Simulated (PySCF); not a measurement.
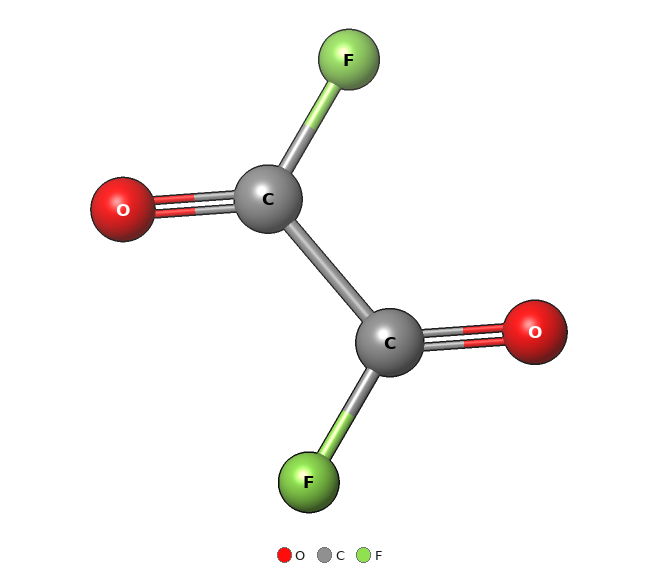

All atoms lie in one plane, which faces the viewer. The geometry was computed by an optimisation with PBE0-D3(BJ)/def2-SVP. No frequency run is at hand to confirm it as a minimum.

> List the symmetry elements and name the point group.

It has 1 C2 axis, 1 mirror plane and a centre of inversion, so the point group is C2h. The group has 4 operations. The geometry is achiral, and symmetry forbids a dipole moment.

Timing: the PBE0-D3(BJ)/def2-SVP geometry optimisation behind this (6 atoms in its input) needed 12 s (wall time) on one thread of AMD EPYC 7R43, with a peak memory of 0.36 GiB. The host was shared, so the time is rough.
